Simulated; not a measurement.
**Single-point calculation, with input and output: Mn$_{3}$WO$_{6}$ (part 1 of 2)**

System: Mn$_{3}$WO$_{6}$ (R3, 10 atoms in the cell).
Method: DFT r2SCAN, scalar-relativistic, plane waves, PAW, spin-polarised.

Figures and captions count atoms from 1; the log counts them from 0 in places.

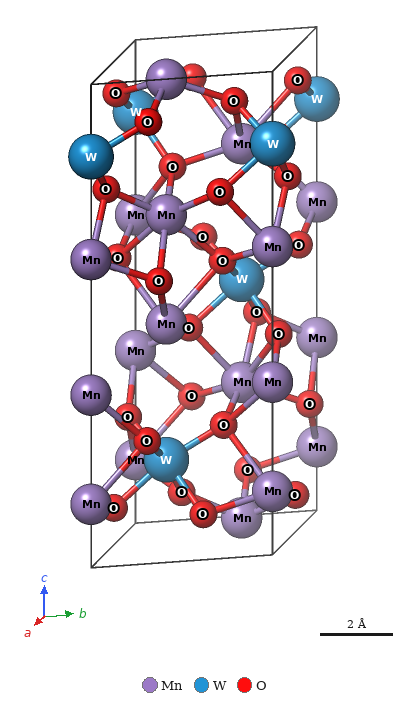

Figure 1. The input geometry (ball-and-stick view of the cell 3 times as large as that of the calculation, set on its symmetry axes, seen slightly off an axis).

### Input file
```yaml
crystal:
  lattice:
    - [2.6545465922, 1.5326031912, 4.6618175301]
    - [-2.6545465922, 1.5326031912, 4.6618175301]
    - [0.0, -3.0652063775, 4.6618175317]
  atoms:
    - { symbol: Mn, position: [0.3572455103, 0.3572455103, 0.3572455103], spin: 5.0 }
    - { symbol: Mn, position: [0.1314513778, 0.1314513778, 0.1314513778], spin: -5.0 }
    - { symbol: Mn, position: [0.6377910902, 0.6377910902, 0.6377910902], spin: -5.0 }
    - { symbol: W, position: [0.8506819465, 0.8506819465, 0.8506819465] }
    - { symbol: O, position: [0.4813938618, 0.0498570542, 0.7405783067] }
    - { symbol: O, position: [0.0498570542, 0.7405783067, 0.4813938618] }
    - { symbol: O, position: [0.7405783067, 0.4813938618, 0.0498570542] }
    - { symbol: O, position: [0.9514626611, 0.206805222, 0.5927319694] }
    - { symbol: O, position: [0.206805222, 0.5927319694, 0.9514626611] }
    - { symbol: O, position: [0.5927319694, 0.9514626611, 0.206805222] }
basis:
  ecutwfc: 500
  ecutrho_ratio: 4
kpoints:
  mp_grid: { grid: [6, 6, 6] }
hamiltonian:
  xc: r2scan
scf:
  occupations: { method: gaussian, width: 0.05 }
  lower_state_search: "off"
output:
  forces: true
  stress: true
  eigenvalues: true
  populations: true
magnetization:
  spin_polarized: true
```

Command:
```bash
dft run input.yaml --threads 8 --pin off --max-ram 22528MiB --backend cpu --events-out ev --progress --plain --runs-dir out
```

### Log
```
Engine: dft, aarch64-unknown-linux-gnu
Pseudopotentials: kind: paw
Pseudopotential: Mn, paw, valence charge 15, recommended cutoff 500 eV (meta_gga), Mn.paw
Pseudopotential: W, paw, valence charge 14, recommended cutoff 500 eV (meta_gga), W.paw
Pseudopotential: O, paw, valence charge 6, recommended cutoff 500 eV (meta_gga), O.paw
Functional definition: r2SCAN
  parameter k0 = 0.174
  parameter k1 = 0.065
  parameter a1 = 4.9479
  exchange = r2scan_x(k0 = k0, k1 = k1, a1 = a1)
  correlation = r2scan_c
Crystal: 10 atoms, lattice volume = 113.796 Å³
Basis set: ecut = 500 eV, 2891 PW (Γ), exchange–correlation on 180×180×180 points (64 copies of the dense FFT grid, shifted against one another)
Bands: 66, of which v1, the nominal top of the filled ones, is band 48 counted from 1 (47 counted from 0)
Symmetry: 3 space group operations
Space group: R3 (ITA 146), of the structure as read, at distance tolerance 4.8e-5 Å
Magnetic group: BNS 146.10 (UNI 1240), of the structure as read, at distance tolerance 4.8e-5 Å
k-points: 40 of 216 (time reversal used)
Non-local potential: Mn, projectors of the file, l = 0: 3, l = 1: 2, l = 2: 3, l = 3: 1
Non-local potential: W, projectors of the file, l = 0: 3, l = 1: 2, l = 2: 2, l = 3: 1
Non-local potential: O, projectors of the file, l = 0: 2, l = 1: 2, l = 2: 1
PAW form: soft (Blöchl's): semilocal exchange-correlation on the pseudo side does not see the compensation charge
PAW frozen core: Mn, regenerated for the run's functional (the file was generated under x = pbe(κ = 0.804, μ = 0.2195149727645171), c = pbe(β = 0.06672455060314922))
PAW frozen core: W, regenerated for the run's functional (the file was generated under x = pbe(κ = 0.804, μ = 0.2195149727645171), c = pbe(β = 0.06672455060314922))
PAW frozen core: O, regenerated for the run's functional (the file was generated under x = pbe(κ = 0.804, μ = 0.2195149727645171), c = pbe(β = 0.06672455060314922))
PAW one-centre angular grid: Mn, 590 points (default); XC on 160 Gauss nodes
PAW one-centre angular grid: W, 590 points (default); XC on 160 Gauss nodes
PAW one-centre angular grid: O, 302 points (default); XC on 160 Gauss nodes
Initial density: superposition of atomic densities (chi_scale 0.1, normalization cell, long waves kept (reshape's long-wave potential 0.04 eV rms))
Starting moments: Σ|m| = 15 μB on 3 of 10 sites
Initial wavefunctions: pseudopotential atomic-orbital guess
Functional: x = r2scan, c = r2scan; τ floored in thin density (d = 2e-4 eV/Å³)
SCF iter   1: F=-25473.688723 eV  HF=-25540.237704 eV  |F-HF|=6.65e1  |Δ(HF+E_count)|=         —  Δρ=1.18e-1 (↑1.13e-1 ↓1.18e-1)  dr2=7.32e1  dr2_τ=2.47e-1  dr2_m=5.72e-1  M=-5.000 μB ∫|m|=12.770 μB  β_m=0.30  ethr=3.10e-3  ⟨swp⟩=5.9  Hψ=18295  notcnv=0  defer=66
preconditioner: auto → Resta (q_TF=auto, 2.647 Å⁻¹)  ε∞=6.0  [insulator: Δε(μ)=0.637 eV  Ē_g=12.296 eV  σ=0.050 eV  W_gap=1.00  n_scr=32 (ndim 8)  ℏωp=27.6 eV  f_vac=0.000  D(μ)=0.00/eV (n_scr^D=0)  ε∞_Penn≈6.0]
spin=Collinear: Resta preconditioning applied to the charge; magnetization (m = ρ↑ − ρ↓) channel mixes plain (no charge-response kernel on spin).
SCF iter   2: F=-25519.543866 eV  HF=-25528.176522 eV  |F-HF|=8.63e0  |Δ(HF+E_count)|=    1.21e1  Δρ=4.33e-2 (↑3.89e-2 ↓4.33e-2)  dr2=1.19e1  dr2_τ=1.83e-1  dr2_m=8.12e-2  M=-5.000 μB ∫|m|=14.247 μB  β_m=0.30  ethr=3.10e-3  ⟨swp⟩=3.0  Hψ=11664  notcnv=0  defer=748  κ⁻¹=1.0e0(r=1)
SCF iter   3: F=-25525.401474 eV  HF=-25526.342554 eV  |F-HF|=9.41e-1  |Δ(HF+E_count)|=    1.83e0  Δρ=1.93e-2 (↑1.91e-2 ↓1.93e-2)  dr2=2.08e0  dr2_τ=6.25e-2  dr2_m=1.65e-2  M=-5.000 μB ∫|m|=14.232 μB  β_m=1.20  ethr=3.10e-3  ⟨swp⟩=3.6  Hψ=9990  notcnv=0  defer=781
Mixer restart at iter 3: flushing history
spin-set hold released at iteration 3 (the charge has settled, or the pull on large starting moments outlasts its swing): the magnetisation degrees of freedom join the quasi-Newton model from the next iteration; the mixer history was flushed
SCF iter   4: F=-25526.066967 eV  HF=-25526.329390 eV  |F-HF|=2.62e-1  |Δ(HF+E_count)|=   1.32e-2  Δρ=1.39e-2 (↑1.39e-2 ↓1.34e-2)  dr2=8.66e-1  dr2_τ=1.27e-2  dr2_m=3.53e-3  M=-5.000 μB ∫|m|=14.251 μB  β_m=1.20  ethr=2.19e-3  ⟨swp⟩=2.5  Hψ=5889  notcnv=0  defer=781  κ⁻¹=1.0e0(r=1)
SCF iter   5: F=-25526.381991 eV  HF=-25526.339573 eV  |F-HF|=4.24e-2  |Δ(HF+E_count)|=   1.02e-2  Δρ=7.46e-3 (↑7.27e-3 ↓7.46e-3)  dr2=1.61e-1  dr2_τ=2.96e-3  dr2_m=1.67e-3  M=-5.000 μB ∫|m|=14.248 μB  β_m=1.20  ethr=9.11e-4  ⟨swp⟩=2.1  Hψ=7699  notcnv=0  defer=785  κ⁻¹=5.2e-2(r=2)
SCF iter   6: F=-25526.405861 eV  HF=-25526.391345 eV  |F-HF|=1.45e-2  |Δ(HF+E_count)|=   5.18e-2  Δρ=4.37e-3 (↑4.37e-3 ↓4.37e-3)  dr2=6.59e-2  dr2_τ=1.01e-3  dr2_m=1.98e-4  M=-5.000 μB ∫|m|=14.245 μB  β_m=1.20  ethr=1.70e-4  ⟨swp⟩=2.3  Hψ=6173  notcnv=0  defer=785  κ⁻¹=2.4e-2(r=3)
SCF iter   7: F=-25526.416713 eV  HF=-25526.418913 eV  |F-HF|=2.20e-3  |Δ(HF+E_count)|=   2.76e-2  Δρ=1.27e-3 (↑1.27e-3 ↓1.22e-3)  dr2=5.90e-3  dr2_τ=1.20e-4  dr2_m=1.16e-4  M=-5.000 μB ∫|m|=14.243 μB  β_m=1.20  ethr=6.94e-5  ⟨swp⟩=2.3  Hψ=9357  notcnv=0  defer=785  κ⁻¹=2.5e-3(r=4)
SCF iter   8: F=-25526.417832 eV  HF=-25526.417889 eV  |F-HF|=5.74e-5  |Δ(HF+E_count)|=   1.02e-3  Δρ=9.04e-4 (↑8.86e-4 ↓9.04e-4)  dr2=2.21e-3  dr2_τ=5.36e-5  dr2_m=7.38e-5  M=-5.000 μB ∫|m|=14.243 μB  β_m=1.20  ethr=6.21e-6  ⟨swp⟩=2.5  Hψ=8371  notcnv=0  defer=785  κ⁻¹=8.2e-4(r=5)
SCF iter   9: F=-25526.418336 eV  HF=-25526.418001 eV  |F-HF|=3.35e-4  |Δ(HF+E_count)|=   1.11e-4  Δρ=4.35e-4 (↑4.15e-4 ↓4.35e-4)  dr2=5.53e-4  dr2_τ=1.54e-5  dr2_m=1.54e-5  M=-5.000 μB ∫|m|=14.243 μB  β_m=1.20  ethr=2.32e-6  ⟨swp⟩=2.5  Hψ=8134  notcnv=0  defer=785  κ⁻¹=3.9e-4(r=6)
SCF iter  10: F=-25526.418450 eV  HF=-25526.418460 eV  |F-HF|=1.10e-5  |Δ(HF+E_count)|=   4.60e-4  Δρ=2.35e-4 (↑2.23e-4 ↓2.35e-4)  dr2=2.05e-4  dr2_τ=2.18e-6  dr2_m=8.36e-6  M=-5.000 μB ∫|m|=14.242 μB  β_m=1.20  ethr=5.82e-7  ⟨swp⟩=2.0  Hψ=8975  notcnv=0  defer=785  κ⁻¹=6.3e-5(r=7)
SCF iter  11: F=-25526.418506 eV  HF=-25526.418494 eV  |F-HF|=1.23e-5  |Δ(HF+E_count)|=   3.34e-5  Δρ=1.48e-4 (↑1.43e-4 ↓1.48e-4)  dr2=7.34e-5  dr2_τ=9.45e-7  dr2_m=1.05e-6  M=-5.000 μB ∫|m|=14.242 μB  β_m=1.20  ethr=2.16e-7  ⟨swp⟩=2.5  Hψ=8719  notcnv=0  defer=785  κ⁻¹=1.3e-5(r=8)
SCF iter  12: F=-25526.418733 eV  HF=-25526.418733 eV  |F-HF|=9.71e-8  |Δ(HF+E_count)|=   2.39e-4  Δρ=7.50e-5 (↑7.50e-5 ↓7.39e-5)  dr2=1.60e-5  dr2_τ=2.84e-7  dr2_m=1.62e-7  M=-5.000 μB ∫|m|=14.242 μB  β_m=1.20  ethr=7.72e-8  ⟨swp⟩=2.1  Hψ=8867  notcnv=0  defer=785  κ⁻¹=4.5e-6(r=8)
SCF iter  13: F=-25526.418734 eV  HF=-25526.418735 eV  |F-HF|=4.02e-7  |Δ(HF+E_count)|=   2.13e-6  Δρ=2.90e-5 (↑2.90e-5 ↓2.80e-5)  dr2=2.61e-6  dr2_τ=5.08e-8  dr2_m=6.26e-8  M=-5.000 μB ∫|m|=14.242 μB  β_m=1.20  ethr=1.68e-8  ⟨swp⟩=2.5  Hψ=8268  notcnv=0  defer=785  κ⁻¹=2.1e-5(r=8)
SCF iter  14: F=-25526.418735 eV  HF=-25526.418734 eV  |F-HF|=9.69e-7  |Δ(HF+E_count)|=   8.73e-7  Δρ=1.40e-5 (↑1.40e-5 ↓1.38e-5)  dr2=4.03e-7  dr2_τ=1.15e-8  dr2_m=8.86e-9  M=-5.000 μB ∫|m|=14.242 μB  β_m=1.20  ethr=2.75e-9  ⟨swp⟩=2.1  Hψ=7125  notcnv=0  defer=785  κ⁻¹=3.5e-6(r=8)
SCF iter  15: F=-25526.418735 eV  HF=-25526.418735 eV  |F-HF|=3.58e-7  |Δ(HF+E_count)|=   7.06e-7  Δρ=9.18e-6 (↑9.18e-6 ↓8.96e-6)  dr2=1.82e-7  dr2_τ=4.04e-9  dr2_m=3.59e-9  M=-5.000 μB ∫|m|=14.242 μB  β_m=1.20  ethr=1.05e-10  ⟨swp⟩=11.5  Hψ=26107  notcnv=0  κ⁻¹=1.8e-5(r=8)
SCF iter  16: F=-25526.418735 eV  HF=-25526.418735 eV  |F-HF|=1.67e-9  |Δ(HF+E_count)|=   3.96e-7  Δρ=2.67e-6 (↑2.64e-6 ↓2.67e-6)  dr2=1.88e-8  dr2_τ=3.98e-10  dr2_m=4.83e-10  M=-5.000 μB ∫|m|=14.242 μB  ethr=1.05e-10  ⟨swp⟩=5.0  Hψ=18588  notcnv=0
SCF 1 converged in 16 iterations: F = -25526.418735 eV  dr2 = 1.88e-8
  greatest PAW one-centre occupation: 1.006 electrons in one spin orbital (limit 2), on the Mn atom at site 1 (counted from 0), in its partial waves of l = 1
```

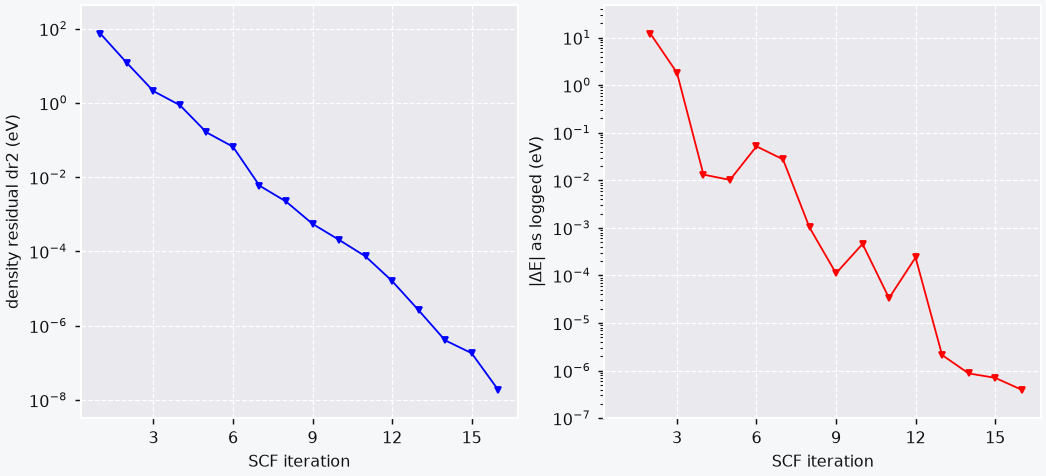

Figure 2. Convergence of the self-consistent field: density residual dr2 and size of the energy change against the SCF iteration. The residual falls at every step.

```
this state was not tested for a lower state beside it, because the mixer in use, unlike msr1, does not test its closes by its own steps (another_mixer; see scf.mixing.algorithm and scf.lower_state_search)
SCF converged after 16 iterations
Magnetization: -5.0000 μB (45.0000 up, 50.0000 down)
Absolute magnetization: 14.2471 μB (∫|ρ↑−ρ↓|, with the PAW one-centre terms)
Spin contamination: 4.9167 ħ² per cell (⟨S²⟩ above its minimum at these occupations)
Per-site moments (μB) at R_I (Å): [(4.025704750289154, 0.8555565957047333), (-4.047367833267037, 0.8482471714824458), (-4.114257606202102, 0.8733095156737155), (-0.004324604284351961, 0.7763903804412687), (-0.037775049513020256, 0.823914441880433), (-0.037775049513020596, 0.823914441880433), (-0.03777504951302026, 0.823914441880433), (-0.031252791221972456, 0.7763903804412687), (-0.03125279122197256, 0.7763903804412687), (-0.031252791221972734, 0.7763903804412691)]
Free energy (F): -25526.418735 eV
Harris-Foulkes:  -25526.418735 eV  (|F-HF|=1.67e-9)
Internal energy: -25526.418735 eV  (E = F + TS)
E sigma→0 (E₀):  -25526.418735 eV
Fermi energy:    11.958020 eV
```

The r2SCAN single point behind this (10 atoms in its input) took 31 s of wall time on 8 threads of Arm Neoverse V1, with a peak memory of 1.3 GiB. The host was shared, so the time is rough. The program was a development build.
